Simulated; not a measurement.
## BH₃O₂: molecular dynamics (part 1 of 4)

System: BH₃O₂.
Method: RKS BLYP-D4/def2-SVP.

It belongs to a series of runs on one base structure; here: dynamics from the last frame of an earlier run. Figures and captions count atoms from 1; the log counts them from 0 in places.

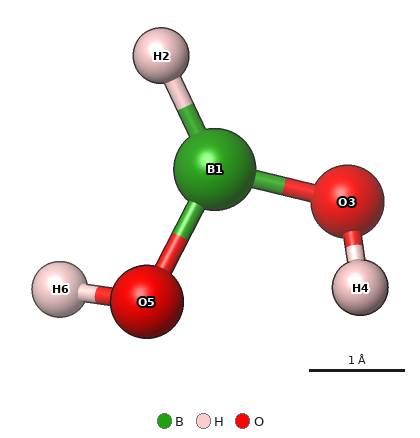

Figure 1. The starting structure (ball-and-stick view, seen on its broad side; atoms are numbered from 1 in the order of the input).

**Key numbers**

- outcome: finished
- mean temperature over the second half: 1722 K
- trajectory: 250 steps, 125 fs
- ensemble: nve_milne
- temperature in the input: 700.0 K
- time step: 0.5 fs
- potential energy (last step): −4816.7963 eV
- mean-field energy (last step): −4816.6671 eV
- largest force (length of the vector) (last step): 2.930 eV/Å
- hardware: 1 thread of Arm Neoverse V2, 24 GiB of memory available, shared host
- wall time: 3.5 min
- peak memory: 0.09 GiB

**Notes**

So short a trajectory is not equilibrated.

**Input file**
```yaml
crystal:
  periodic: [false, false, false]
  atoms:
    - { symbol: B, position_ang: [1.186442, 0.228378, -0.231625] }
    - { symbol: H, position_ang: [1.762232, 0.97496, 0.700176] }
    - { symbol: O, position_ang: [1.6292, -0.042419, -1.579412] }
    - { symbol: H, position_ang: [1.222533, -0.895503, -1.868243] }
    - { symbol: O, position_ang: [-0.086345, -0.697306, -0.04878] }
    - { symbol: H, position_ang: [-0.729254, -0.065129, 0.538204] }
basis:
  gaussian: { orbitals: def2-SVP }
hamiltonian:
  xc: blyp
  dispersion: d4
md:
  timestep: 0.5
  n_steps: 250
  ensemble: nve_milne
  temperature: 700.0
  initial_velocities: maxwell_boltzmann
  seed: 746524
  masses: [{ species: H, mass: 3.016 }]
```

Run as:
```bash
dft run input.yaml --threads 1 --pin off --max-ram 2048MiB --backend cpu --events-out ev --progress --plain --runs-dir out
```

**Output**
```
Engine: dft, aarch64-unknown-linux-gnu
Functional definition: BLYP
  parameter beta = 0.0042
  parameter a = 0.04918
  parameter b = 0.132
  parameter c = 0.2533
  parameter d = 0.349
  exchange = b88_x(beta = beta)
  correlation = lyp_c(a = a, b = b, c = c, d = d)
614 factors; their error is unknown
mean field evaluation 1: about -4807.4639 eV, gradient 6.8e1 eV
mean field evaluation 2: about -4765.3366 eV, gradient 1.6e2 eV
mean field evaluation 4: about -4815.4860 eV, gradient 1.1e1 eV
mean field evaluation 8: about -4815.7317 eV, gradient 1.3e-1 eV
mean field evaluation 16: about -4815.7132 eV, gradient 4.4e-5 eV
mean field -4815.71324856 eV, -176.9741976769 hartree, gradient 4.4e-5 eV, S^2 0.000000; 0 other end points of the search recorded, 0 dependent functions left out
the calculation of the forces begins
reference -4815.71350092 eV, -176.9742069509 hartree; 12, 12 occupied and 45, 45 virtual orbitals, 614 factors
md step     0: t =     0.00 fs  T =   700.0 K  F+E_penalty+E_count = -4815.84602593 eV  E_kin = 0.361928 eV  conserved = -4815.48409793 eV  (25 SCF iters)
these checks for a lower state are left out or cut short: starts, cluster_reference, orbital_swaps, neighbouring_geometries, increment
614 factors; their error is unknown
mean field -4815.72534190 eV, -176.9746420988 hartree, gradient 2.6e-5 eV, S^2 0.000000; 0 other end points of the search recorded, 0 dependent functions left out
the calculation of the forces begins
reference -4815.72559440 eV, -176.9746513781 hartree; 12, 12 occupied and 45, 45 virtual orbitals, 614 factors
md step     1: t =     0.50 fs  T =   723.5 K  F+E_penalty+E_count = -4815.85831370 eV  E_kin = 0.374056 eV  conserved = -4815.48425736 eV  (27 SCF iters, 3 dispersion substeps)
[... from here on the SCF iterations and repeated set-up lines of each step are left out, up to the last step ...]
md step     2: t =     1.00 fs  T =   775.0 K  F+E_penalty+E_count = -4815.88486864 eV  E_kin = 0.400716 eV  conserved = -4815.48415246 eV  (28 SCF iters, 3 dispersion substeps)
md step     3: t =     1.50 fs  T =   847.3 K  F+E_penalty+E_count = -4815.92224160 eV  E_kin = 0.438100 eV  conserved = -4815.48414202 eV  (27 SCF iters, 3 dispersion substeps)
md step     4: t =     2.00 fs  T =   932.0 K  F+E_penalty+E_count = -4815.96602184 eV  E_kin = 0.481865 eV  conserved = -4815.48415644 eV  (27 SCF iters, 3 dispersion substeps)
md step     5: t =     2.50 fs  T =  1019.5 K  F+E_penalty+E_count = -4816.01127806 eV  E_kin = 0.527122 eV  conserved = -4815.48415654 eV  (27 SCF iters, 3 dispersion substeps)
md step     6: t =     3.00 fs  T =  1100.6 K  F+E_penalty+E_count = -4816.05319222 eV  E_kin = 0.569051 eV  conserved = -4815.48414163 eV  (28 SCF iters, 3 dispersion substeps)
md step     7: t =     3.50 fs  T =  1168.0 K  F+E_penalty+E_count = -4816.08804163 eV  E_kin = 0.603881 eV  conserved = -4815.48416102 eV  (28 SCF iters, 3 dispersion substeps)
md step     8: t =     4.00 fs  T =  1219.0 K  F+E_penalty+E_count = -4816.11441901 eV  E_kin = 0.630256 eV  conserved = -4815.48416300 eV  (27 SCF iters, 3 dispersion substeps)
md step     9: t =     4.50 fs  T =  1257.5 K  F+E_penalty+E_count = -4816.13431584 eV  E_kin = 0.650163 eV  conserved = -4815.48415252 eV  (28 SCF iters, 3 dispersion substeps)
md step    10: t =     5.00 fs  T =  1294.5 K  F+E_penalty+E_count = -4816.15345488 eV  E_kin = 0.669283 eV  conserved = -4815.48417211 eV  (28 SCF iters, 3 dispersion substeps)
md step    11: t =     5.50 fs  T =  1346.1 K  F+E_penalty+E_count = -4816.18014788 eV  E_kin = 0.695972 eV  conserved = -4815.48417574 eV  (27 SCF iters, 3 dispersion substeps)
md step    12: t =     6.00 fs  T =  1428.1 K  F+E_penalty+E_count = -4816.22254401 eV  E_kin = 0.738370 eV  conserved = -4815.48417389 eV  (28 SCF iters, 3 dispersion substeps)
md step    13: t =     6.50 fs  T =  1549.1 K  F+E_penalty+E_count = -4816.28509849 eV  E_kin = 0.800921 eV  conserved = -4815.48417729 eV  (28 SCF iters, 3 dispersion substeps)
md step    14: t =     7.00 fs  T =  1705.4 K  F+E_penalty+E_count = -4816.36592856 eV  E_kin = 0.881753 eV  conserved = -4815.48417515 eV  (26 SCF iters, 3 dispersion substeps)
md step    15: t =     7.50 fs  T =  1880.9 K  F+E_penalty+E_count = -4816.45666209 eV  E_kin = 0.972485 eV  conserved = -4815.48417704 eV  (28 SCF iters, 3 dispersion substeps)
md step    16: t =     8.00 fs  T =  2051.5 K  F+E_penalty+E_count = -4816.54486927 eV  E_kin = 1.060713 eV  conserved = -4815.48415629 eV  (28 SCF iters, 3 dispersion substeps)
md step    17: t =     8.50 fs  T =  2192.4 K  F+E_penalty+E_count = -4816.61769761 eV  E_kin = 1.133548 eV  conserved = -4815.48414933 eV  (28 SCF iters, 3 dispersion substeps)
md step    18: t =     9.00 fs  T =  2283.9 K  F+E_penalty+E_count = -4816.66501354 eV  E_kin = 1.180854 eV  conserved = -4815.48415969 eV  (26 SCF iters, 3 dispersion substeps)
md step    19: t =     9.50 fs  T =  2314.8 K  F+E_penalty+E_count = -4816.68097472 eV  E_kin = 1.196836 eV  conserved = -4815.48413896 eV  (28 SCF iters, 3 dispersion substeps)
md step    20: t =    10.00 fs  T =  2282.1 K  F+E_penalty+E_count = -4816.66408983 eV  E_kin = 1.179948 eV  conserved = -4815.48414161 eV  (27 SCF iters, 3 dispersion substeps)
md step    21: t =    10.50 fs  T =  2189.9 K  F+E_penalty+E_count = -4816.61642587 eV  E_kin = 1.132268 eV  conserved = -4815.48415833 eV  (27 SCF iters, 3 dispersion substeps)
md step    22: t =    11.00 fs  T =  2047.1 K  F+E_penalty+E_count = -4816.54259446 eV  E_kin = 1.058451 eV  conserved = -4815.48414352 eV  (28 SCF iters, 3 dispersion substeps)
md step    23: t =    11.50 fs  T =  1866.0 K  F+E_penalty+E_count = -4816.44894471 eV  E_kin = 0.964798 eV  conserved = -4815.48414695 eV  (27 SCF iters, 3 dispersion substeps)
md step    24: t =    12.00 fs  T =  1661.1 K  F+E_penalty+E_count = -4816.34300943 eV  E_kin = 0.858852 eV  conserved = -4815.48415699 eV  (27 SCF iters, 3 dispersion substeps)
md step    25: t =    12.50 fs  T =  1448.5 K  F+E_penalty+E_count = -4816.23310461 eV  E_kin = 0.748953 eV  conserved = -4815.48415140 eV  (28 SCF iters, 3 dispersion substeps)
md step    26: t =    13.00 fs  T =  1245.2 K  F+E_penalty+E_count = -4816.12795031 eV  E_kin = 0.643796 eV  conserved = -4815.48415388 eV  (28 SCF iters, 3 dispersion substeps)
md step    27: t =    13.50 fs  T =  1067.5 K  F+E_penalty+E_count = -4816.03609638 eV  E_kin = 0.551941 eV  conserved = -4815.48415522 eV  (28 SCF iters, 3 dispersion substeps)
md step    28: t =    14.00 fs  T =   930.2 K  F+E_penalty+E_count = -4815.96510670 eV  E_kin = 0.480943 eV  conserved = -4815.48416353 eV  (28 SCF iters, 3 dispersion substeps)
md step    29: t =    14.50 fs  T =   844.0 K  F+E_penalty+E_count = -4815.92055508 eV  E_kin = 0.436390 eV  conserved = -4815.48416480 eV  (28 SCF iters, 3 dispersion substeps)
md step    30: t =    15.00 fs  T =   813.7 K  F+E_penalty+E_count = -4815.90489498 eV  E_kin = 0.420739 eV  conserved = -4815.48415581 eV  (27 SCF iters, 3 dispersion substeps)
md step    31: t =    15.50 fs  T =   836.1 K  F+E_penalty+E_count = -4815.91649797 eV  E_kin = 0.432322 eV  conserved = -4815.48417625 eV  (26 SCF iters, 3 dispersion substeps)
md step    32: t =    16.00 fs  T =   899.4 K  F+E_penalty+E_count = -4815.94921047 eV  E_kin = 0.465037 eV  conserved = -4815.48417389 eV  (26 SCF iters, 3 dispersion substeps)
md step    33: t =    16.50 fs  T =   983.6 K  F+E_penalty+E_count = -4815.99273780 eV  E_kin = 0.508583 eV  conserved = -4815.48415512 eV  (28 SCF iters, 3 dispersion substeps)
md step    34: t =    17.00 fs  T =  1063.9 K  F+E_penalty+E_count = -4816.03428665 eV  E_kin = 0.550103 eV  conserved = -4815.48418334 eV  (28 SCF iters, 3 dispersion substeps)
md step    35: t =    17.50 fs  T =  1117.0 K  F+E_penalty+E_count = -4816.06171471 eV  E_kin = 0.577533 eV  conserved = -4815.48418162 eV  (28 SCF iters, 3 dispersion substeps)
md step    36: t =    18.00 fs  T =  1129.1 K  F+E_penalty+E_count = -4816.06797061 eV  E_kin = 0.583800 eV  conserved = -4815.48417081 eV  (27 SCF iters, 3 dispersion substeps)
md step    37: t =    18.50 fs  T =  1105.3 K  F+E_penalty+E_count = -4816.05568894 eV  E_kin = 0.571473 eV  conserved = -4815.48421633 eV  (25 SCF iters, 3 dispersion substeps)
md step    38: t =    19.00 fs  T =  1073.6 K  F+E_penalty+E_count = -4816.03933971 eV  E_kin = 0.555101 eV  conserved = -4815.48423846 eV  (28 SCF iters, 3 dispersion substeps)
md step    39: t =    19.50 fs  T =  1078.5 K  F+E_penalty+E_count = -4816.04189760 eV  E_kin = 0.557646 eV  conserved = -4815.48425141 eV  (27 SCF iters, 3 dispersion substeps)
md step    40: t =    20.00 fs  T =  1162.3 K  F+E_penalty+E_count = -4816.08524570 eV  E_kin = 0.600973 eV  conserved = -4815.48427262 eV  (28 SCF iters, 3 dispersion substeps)
md step    41: t =    20.50 fs  T =  1342.8 K  F+E_penalty+E_count = -4816.17856082 eV  E_kin = 0.694291 eV  conserved = -4815.48426988 eV  (26 SCF iters, 3 dispersion substeps)
md step    42: t =    21.00 fs  T =  1602.0 K  F+E_penalty+E_count = -4816.31253721 eV  E_kin = 0.828283 eV  conserved = -4815.48425432 eV  (27 SCF iters, 3 dispersion substeps)
md step    43: t =    21.50 fs  T =  1894.4 K  F+E_penalty+E_count = -4816.46366570 eV  E_kin = 0.979466 eV  conserved = -4815.48419959 eV  (27 SCF iters, 3 dispersion substeps)
md step    44: t =    22.00 fs  T =  2167.9 K  F+E_penalty+E_count = -4816.60503566 eV  E_kin = 1.120867 eV  conserved = -4815.48416820 eV  (27 SCF iters, 3 dispersion substeps)
md step    45: t =    22.50 fs  T =  2382.9 K  F+E_penalty+E_count = -4816.71622074 eV  E_kin = 1.232056 eV  conserved = -4815.48416460 eV  (27 SCF iters, 3 dispersion substeps)
md step    46: t =    23.00 fs  T =  2520.7 K  F+E_penalty+E_count = -4816.78743501 eV  E_kin = 1.303306 eV  conserved = -4815.48412882 eV  (27 SCF iters, 3 dispersion substeps)
md step    47: t =    23.50 fs  T =  2580.6 K  F+E_penalty+E_count = -4816.81839884 eV  E_kin = 1.334258 eV  conserved = -4815.48414126 eV  (26 SCF iters, 3 dispersion substeps)
md step    48: t =    24.00 fs  T =  2573.6 K  F+E_penalty+E_count = -4816.81482892 eV  E_kin = 1.330664 eV  conserved = -4815.48416493 eV  (27 SCF iters, 3 dispersion substeps)
md step    49: t =    24.50 fs  T =  2515.9 K  F+E_penalty+E_count = -4816.78496050 eV  E_kin = 1.300822 eV  conserved = -4815.48413868 eV  (26 SCF iters, 3 dispersion substeps)
md step    50: t =    25.00 fs  T =  2423.5 K  F+E_penalty+E_count = -4816.73720997 eV  E_kin = 1.253062 eV  conserved = -4815.48414782 eV  (28 SCF iters, 3 dispersion substeps)
md step    51: t =    25.50 fs  T =  2310.9 K  F+E_penalty+E_count = -4816.67897230 eV  E_kin = 1.194811 eV  conserved = -4815.48416140 eV  (28 SCF iters, 3 dispersion substeps)
md step    52: t =    26.00 fs  T =  2189.5 K  F+E_penalty+E_count = -4816.61621645 eV  E_kin = 1.132074 eV  conserved = -4815.48414228 eV  (28 SCF iters, 3 dispersion substeps)
md step    53: t =    26.50 fs  T =  2068.3 K  F+E_penalty+E_count = -4816.55353819 eV  E_kin = 1.069392 eV  conserved = -4815.48414638 eV  (29 SCF iters, 3 dispersion substeps)
md step    54: t =    27.00 fs  T =  1953.8 K  F+E_penalty+E_count = -4816.49434273 eV  E_kin = 1.010191 eV  conserved = -4815.48415192 eV  (29 SCF iters, 3 dispersion substeps)
md step    55: t =    27.50 fs  T =  1850.7 K  F+E_penalty+E_count = -4816.44105376 eV  E_kin = 0.956907 eV  conserved = -4815.48414713 eV  (29 SCF iters, 3 dispersion substeps)
md step    56: t =    28.00 fs  T =  1762.2 K  F+E_penalty+E_count = -4816.39529614 eV  E_kin = 0.911149 eV  conserved = -4815.48414705 eV  (26 SCF iters, 3 dispersion substeps)
md step    57: t =    28.50 fs  T =  1690.0 K  F+E_penalty+E_count = -4816.35795381 eV  E_kin = 0.873809 eV  conserved = -4815.48414436 eV  (27 SCF iters, 3 dispersion substeps)
md step    58: t =    29.00 fs  T =  1634.3 K  F+E_penalty+E_count = -4816.32916153 eV  E_kin = 0.845007 eV  conserved = -4815.48415427 eV  (28 SCF iters, 3 dispersion substeps)
md step    59: t =    29.50 fs  T =  1593.9 K  F+E_penalty+E_count = -4816.30825533 eV  E_kin = 0.824106 eV  conserved = -4815.48414949 eV  (28 SCF iters, 3 dispersion substeps)
md step    60: t =    30.00 fs  T =  1565.7 K  F+E_penalty+E_count = -4816.29364423 eV  E_kin = 0.809505 eV  conserved = -4815.48413898 eV  (29 SCF iters, 3 dispersion substeps)
md step    61: t =    30.50 fs  T =  1544.5 K  F+E_penalty+E_count = -4816.28270838 eV  E_kin = 0.798546 eV  conserved = -4815.48416207 eV  (29 SCF iters, 3 dispersion substeps)
md step    62: t =    31.00 fs  T =  1523.4 K  F+E_penalty+E_count = -4816.27180466 eV  E_kin = 0.787651 eV  conserved = -4815.48415349 eV  (28 SCF iters, 3 dispersion substeps)
md step    63: t =    31.50 fs  T =  1493.7 K  F+E_penalty+E_count = -4816.25643749 eV  E_kin = 0.772300 eV  conserved = -4815.48413721 eV  (29 SCF iters, 3 dispersion substeps)
md step    64: t =    32.00 fs  T =  1446.0 K  F+E_penalty+E_count = -4816.23180375 eV  E_kin = 0.747634 eV  conserved = -4815.48416970 eV  (29 SCF iters, 3 dispersion substeps)
md step    65: t =    32.50 fs  T =  1372.6 K  F+E_penalty+E_count = -4816.19384390 eV  E_kin = 0.709684 eV  conserved = -4815.48415951 eV  (29 SCF iters, 3 dispersion substeps)
md step    66: t =    33.00 fs  T =  1270.1 K  F+E_penalty+E_count = -4816.14081248 eV  E_kin = 0.656669 eV  conserved = -4815.48414383 eV  (29 SCF iters, 3 dispersion substeps)
md step    67: t =    33.50 fs  T =  1143.0 K  F+E_penalty+E_count = -4816.07513607 eV  E_kin = 0.590954 eV  conserved = -4815.48418219 eV  (29 SCF iters, 3 dispersion substeps)
md step    68: t =    34.00 fs  T =  1006.8 K  F+E_penalty+E_count = -4816.00475239 eV  E_kin = 0.520573 eV  conserved = -4815.48417937 eV  (29 SCF iters, 3 dispersion substeps)
md step    69: t =    34.50 fs  T =   887.0 K  F+E_penalty+E_count = -4815.94277997 eV  E_kin = 0.458606 eV  conserved = -4815.48417397 eV  (28 SCF iters, 3 dispersion substeps)
md step    70: t =    35.00 fs  T =   813.0 K  F+E_penalty+E_count = -4815.90457731 eV  E_kin = 0.420374 eV  conserved = -4815.48420308 eV  (28 SCF iters, 3 dispersion substeps)
md step    71: t =    35.50 fs  T =   809.2 K  F+E_penalty+E_count = -4815.90257294 eV  E_kin = 0.418371 eV  conserved = -4815.48420175 eV  (29 SCF iters, 3 dispersion substeps)
md step    72: t =    36.00 fs  T =   884.0 K  F+E_penalty+E_count = -4815.94125736 eV  E_kin = 0.457062 eV  conserved = -4815.48419572 eV  (29 SCF iters, 3 dispersion substeps)
md step    73: t =    36.50 fs  T =  1027.1 K  F+E_penalty+E_count = -4816.01523455 eV  E_kin = 0.531044 eV  conserved = -4815.48419102 eV  (29 SCF iters, 3 dispersion substeps)
md step    74: t =    37.00 fs  T =  1213.4 K  F+E_penalty+E_count = -4816.11157414 eV  E_kin = 0.627394 eV  conserved = -4815.48417973 eV  (29 SCF iters, 3 dispersion substeps)
md step    75: t =    37.50 fs  T =  1413.4 K  F+E_penalty+E_count = -4816.21497395 eV  E_kin = 0.730807 eV  conserved = -4815.48416689 eV  (25 SCF iters, 3 dispersion substeps)
md step    76: t =    38.00 fs  T =  1602.4 K  F+E_penalty+E_count = -4816.31264094 eV  E_kin = 0.828497 eV  conserved = -4815.48414436 eV  (29 SCF iters, 3 dispersion substeps)
md step    77: t =    38.50 fs  T =  1765.2 K  F+E_penalty+E_count = -4816.39684960 eV  E_kin = 0.912701 eV  conserved = -4815.48414825 eV  (29 SCF iters, 3 dispersion substeps)
md step    78: t =    39.00 fs  T =  1897.1 K  F+E_penalty+E_count = -4816.46501248 eV  E_kin = 0.980859 eV  conserved = -4815.48415360 eV  (29 SCF iters, 3 dispersion substeps)
md step    79: t =    39.50 fs  T =  2000.0 K  F+E_penalty+E_count = -4816.51822673 eV  E_kin = 1.034086 eV  conserved = -4815.48414035 eV  (28 SCF iters, 3 dispersion substeps)
md step    80: t =    40.00 fs  T =  2079.8 K  F+E_penalty+E_count = -4816.55947336 eV  E_kin = 1.075323 eV  conserved = -4815.48415058 eV  (29 SCF iters, 3 dispersion substeps)
md step    81: t =    40.50 fs  T =  2142.9 K  F+E_penalty+E_count = -4816.59214207 eV  E_kin = 1.107987 eV  conserved = -4815.48415509 eV  (29 SCF iters, 3 dispersion substeps)
md step    82: t =    41.00 fs  T =  2195.1 K  F+E_penalty+E_count = -4816.61910560 eV  E_kin = 1.134960 eV  conserved = -4815.48414526 eV  (29 SCF iters, 3 dispersion substeps)
md step    83: t =    41.50 fs  T =  2240.0 K  F+E_penalty+E_count = -4816.64231210 eV  E_kin = 1.158162 eV  conserved = -4815.48415052 eV  (29 SCF iters, 3 dispersion substeps)
md step    84: t =    42.00 fs  T =  2279.4 K  F+E_penalty+E_count = -4816.66270652 eV  E_kin = 1.178556 eV  conserved = -4815.48415003 eV  (29 SCF iters, 3 dispersion substeps)
md step    85: t =    42.50 fs  T =  2313.6 K  F+E_penalty+E_count = -4816.68037503 eV  E_kin = 1.196226 eV  conserved = -4815.48414927 eV  (29 SCF iters, 3 dispersion substeps)
md step    86: t =    43.00 fs  T =  2341.5 K  F+E_penalty+E_count = -4816.69480828 eV  E_kin = 1.210659 eV  conserved = -4815.48414952 eV  (29 SCF iters, 3 dispersion substeps)
md step    87: t =    43.50 fs  T =  2361.5 K  F+E_penalty+E_count = -4816.70515631 eV  E_kin = 1.221011 eV  conserved = -4815.48414493 eV  (29 SCF iters, 3 dispersion substeps)
md step    88: t =    44.00 fs  T =  2371.8 K  F+E_penalty+E_count = -4816.71046277 eV  E_kin = 1.226307 eV  conserved = -4815.48415566 eV  (29 SCF iters, 3 dispersion substeps)
md step    89: t =    44.50 fs  T =  2370.6 K  F+E_penalty+E_count = -4816.70983060 eV  E_kin = 1.225680 eV  conserved = -4815.48415059 eV  (29 SCF iters, 3 dispersion substeps)
md step    90: t =    45.00 fs  T =  2356.3 K  F+E_penalty+E_count = -4816.70242930 eV  E_kin = 1.218287 eV  conserved = -4815.48414214 eV  (28 SCF iters, 3 dispersion substeps)
md step    91: t =    45.50 fs  T =  2327.1 K  F+E_penalty+E_count = -4816.68737757 eV  E_kin = 1.203213 eV  conserved = -4815.48416478 eV  (28 SCF iters, 3 dispersion substeps)
md step    92: t =    46.00 fs  T =  2281.0 K  F+E_penalty+E_count = -4816.66351596 eV  E_kin = 1.179361 eV  conserved = -4815.48415519 eV  (29 SCF iters, 3 dispersion substeps)
md step    93: t =    46.50 fs  T =  2214.5 K  F+E_penalty+E_count = -4816.62910974 eV  E_kin = 1.144966 eV  conserved = -4815.48414373 eV  (25 SCF iters, 3 dispersion substeps)
md step    94: t =    47.00 fs  T =  2122.7 K  F+E_penalty+E_count = -4816.58171497 eV  E_kin = 1.097539 eV  conserved = -4815.48417570 eV  (28 SCF iters, 3 dispersion substeps)
md step    95: t =    47.50 fs  T =  2000.4 K  F+E_penalty+E_count = -4816.51846611 eV  E_kin = 1.034304 eV  conserved = -4815.48416243 eV  (28 SCF iters, 3 dispersion substeps)
md step    96: t =    48.00 fs  T =  1843.0 K  F+E_penalty+E_count = -4816.43707704 eV  E_kin = 0.952926 eV  conserved = -4815.48415086 eV  (28 SCF iters, 3 dispersion substeps)
md step    97: t =    48.50 fs  T =  1650.9 K  F+E_penalty+E_count = -4816.33776234 eV  E_kin = 0.853571 eV  conserved = -4815.48419084 eV  (28 SCF iters, 3 dispersion substeps)
md step    98: t =    49.00 fs  T =  1434.2 K  F+E_penalty+E_count = -4816.22570417 eV  E_kin = 0.741519 eV  conserved = -4815.48418542 eV  (28 SCF iters, 3 dispersion substeps)
md step    99: t =    49.50 fs  T =  1215.9 K  F+E_penalty+E_count = -4816.11287760 eV  E_kin = 0.628690 eV  conserved = -4815.48418738 eV  (27 SCF iters, 3 dispersion substeps)
md step   100: t =    50.00 fs  T =  1031.0 K  F+E_penalty+E_count = -4816.01731696 eV  E_kin = 0.533086 eV  conserved = -4815.48423066 eV  (27 SCF iters, 3 dispersion substeps)
md step   101: t =    50.50 fs  T =   917.1 K  F+E_penalty+E_count = -4815.95840077 eV  E_kin = 0.474170 eV  conserved = -4815.48423046 eV  (28 SCF iters, 3 dispersion substeps)
md step   102: t =    51.00 fs  T =   899.5 K  F+E_penalty+E_count = -4815.94931326 eV  E_kin = 0.465088 eV  conserved = -4815.48422530 eV  (29 SCF iters, 3 dispersion substeps)
md step   103: t =    51.50 fs  T =   979.6 K  F+E_penalty+E_count = -4815.99072799 eV  E_kin = 0.506495 eV  conserved = -4815.48423255 eV  (28 SCF iters, 3 dispersion substeps)
md step   104: t =    52.00 fs  T =  1133.1 K  F+E_penalty+E_count = -4816.07006139 eV  E_kin = 0.585848 eV  conserved = -4815.48421327 eV  (28 SCF iters, 3 dispersion substeps)
md step   105: t =    52.50 fs  T =  1320.5 K  F+E_penalty+E_count = -4816.16695938 eV  E_kin = 0.682776 eV  conserved = -4815.48418336 eV  (28 SCF iters, 3 dispersion substeps)
```
